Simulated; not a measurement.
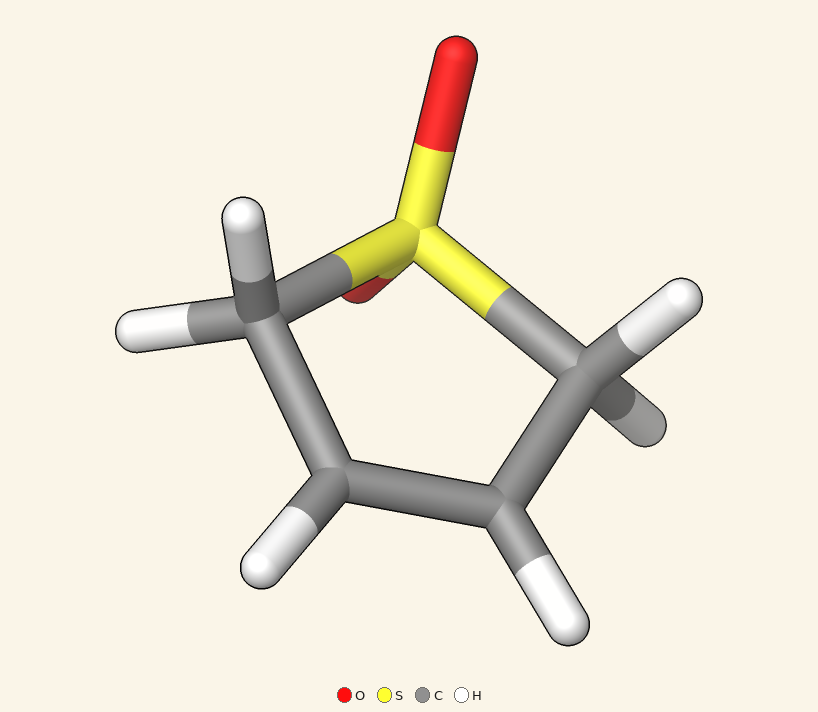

The structure as it stands in the input.

Input:

```yaml
crystal:
  periodic: [false, false, false]
  atoms:
    - {symbol: O, position_ang: [0.213001, -2.258688, 0.921045]}
    - {symbol: S, position_ang: [0.012613, -0.838961, 0.999195]}
    - {symbol: O, position_ang: [-0.201890, -0.206041, 2.270860]}
    - {symbol: C, position_ang: [-1.300635, -0.320329, -0.122366]}
    - {symbol: C, position_ang: [-0.690777, 0.794798, -0.900534]}
    - {symbol: C, position_ang: [0.620008, 0.972662, -0.767699]}
    - {symbol: C, position_ang: [1.336780, 0.037247, 0.144550]}
    - {symbol: H, position_ang: [-1.582023, -1.177145, -0.739056]}
    - {symbol: H, position_ang: [-2.153769, -0.018782, 0.488712]}
    - {symbol: H, position_ang: [-1.308545, 1.420885, -1.533340]}
    - {symbol: H, position_ang: [1.162836, 1.756214, -1.282926]}
    - {symbol: H, position_ang: [1.942803, 0.536517, 0.903283]}
    - {symbol: H, position_ang: [1.949597, -0.698358, -0.381734]}
basis:
  gaussian: {orbitals: def2-SVP}
hamiltonian: {xc: {name: r2SCAN}, dispersion: rvv10}
md: {timestep: 1 fs, n_steps: 50, ensemble: nve, temperature: 500, initial_velocities: maxwell_boltzmann, seed: 663}
```

It was started with:

```sh
dft run in.yaml --threads 2 --pin off --events-out ev --progress --plain --max-ram 32768MiB --backend cpu
```

Output (its end):

```
mean field -19155.10086003 eV, -703.9369728126 hartree, gradient 9.1e-6 eV, S^2 0.000000; 0 other end points of the search recorded, 0 dependent functions left out
the calculation of the forces begins
reference -19155.10086895 eV, -703.9369731401 hartree; 31, 31 occupied and 101, 101 virtual orbitals, 1471 factors
1471 factors; their error is unknown
mean field -19155.10086003 eV, -703.9369728125 hartree, gradient 2.2e-5 eV, S^2 0.000000; 1 other end points of the search recorded, 0 dependent functions left out
the calculation of the forces begins
reference -19155.10086895 eV, -703.9369731401 hartree; 31, 31 occupied and 101, 101 virtual orbitals, 1471 factors
md step    50: t =    50.00 fs  T =   339.7 K  F+E_penalty+E_count = -19155.10086003 eV  E_kin = 0.482987 eV  conserved = -19154.61787281 eV  (33 SCF iters)
Total energy: -19155.10086895 eV, -703.9369731401 hartree
Atom 0 at     0.229598    -2.283070     0.854124 Å, force    -0.073590     0.417420    -0.191336 eV/Å
Atom 1 at     0.007077    -0.838251     1.027239 Å, force    -0.308956     0.126524     0.277664 eV/Å
Atom 2 at    -0.193476    -0.279856     2.370222 Å, force    -0.044547     0.007670    -0.043980 eV/Å
Atom 3 at    -1.329047    -0.212468    -0.082982 Å, force    -2.137032    -1.441200     1.383154 eV/Å
Atom 4 at    -0.678440     0.715773    -1.016092 Å, force     1.369898     1.115303     0.071051 eV/Å
Atom 5 at     0.664620     0.978308    -0.878925 Å, force    -1.463516    -1.011578     0.809869 eV/Å
Atom 6 at     1.317857     0.113533     0.196617 Å, force     0.149671     0.370342    -0.956445 eV/Å
Atom 7 at    -1.821198    -1.133485    -0.521778 Å, force     0.649441     0.622761    -0.063110 eV/Å
Atom 8 at    -2.195819     0.154988     0.631990 Å, force     1.676060     0.014549    -1.242853 eV/Å
Atom 9 at    -1.297379     1.253854    -1.721977 Å, force    -0.219085     0.258918    -0.400974 eV/Å
Atom 10 at     1.225551     1.752654    -1.443761 Å, force    -0.301719    -0.549012     0.191986 eV/Å
Atom 11 at     1.837060     0.692304     0.973004 Å, force     0.248293    -0.145382     0.022452 eV/Å
Atom 12 at     1.927242    -0.684876    -0.256823 Å, force     0.455082     0.213683     0.142522 eV/Å
Dipole moment:    -0.028489     0.594353    -0.752052 e Å
```

The calculation finished and met its thresholds.

Cost: the run behind this (13 atoms in its input) took 6.6 min of wall time on 2 threads of AMD EPYC 7R13. The host was shared, and the program was a development build.
